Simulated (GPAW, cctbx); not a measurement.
# Where the spherical-atom model fails for Na₂IrCl₆

Na₂IrCl₆ (space group Fm3̄m, No. 225); a = 9.639 Å. X-ray intensities were simulated from a PBE density from GPAW (a 450 eV cutoff and 4 × 4 × 4 k-points), with known thermal motion and noise (60,000 counts for the strongest reflection, and 1 % on top), and then refined in cctbx with spherical atoms, as is usual. The goodness of fit tells how far the misfit exceeds the noise, for three ranges of the data; d is the spacing of the reflecting planes.

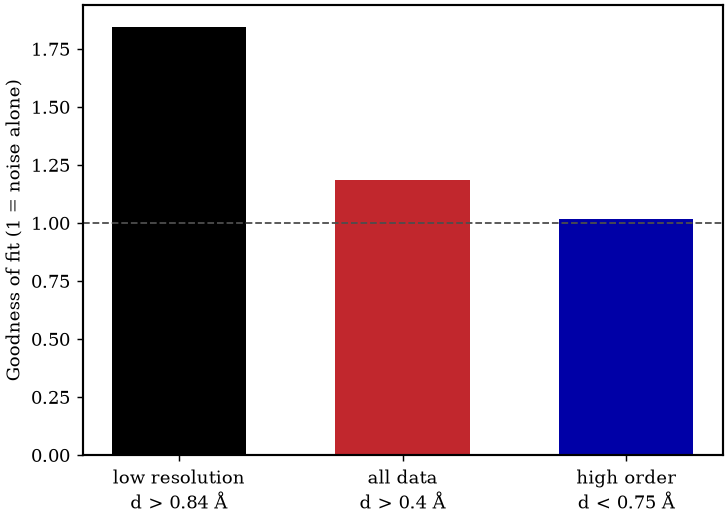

With the low-resolution data alone the goodness of fit is 1.8, with the high-order data 1.0. The shared and shifted outer electrons show at low angles; at high angles the cores do nearly all of the scattering, and they stay spherical. In all three fits the displacement parameters stay within 5 % or three standard uncertainties of the true ones.

| data | unique reflections | goodness of fit | R1 (%) |
| --- | --- | --- | --- |
| low resolution | 62 | 1.84 | 0.26 |
| all data | 425 | 1.18 | 0.27 |
| high order | 342 | 1.02 | 0.27 |

Whether Na₂IrCl₆ takes this structure at room conditions isn't tested here.

What the underlying runs cost (Na2IrCl6), on shared hosts:

| program | run | level | atoms | k-mesh | cutoff | hardware | runs | wall time |
| --- | --- | --- | --- | --- | --- | --- | --- | --- |
| GPAW | SCF and density | PBE | 9 | 4×4×4 | 450 eV | 4 MPI ranks of Arm Neoverse V2 | 1 | 17 s |
| cctbx | simulated reflections | – | – | – | – | 1 thread of Arm Neoverse V2 | 1 | 0.28 s |
| cctbx | refinement | – | – | – | – | 1 thread of Arm Neoverse V2 | 3 | 0.33 to 0.47 s each |

Each time is that of one step. Some steps read the files of earlier runs, which need not all be listed here.
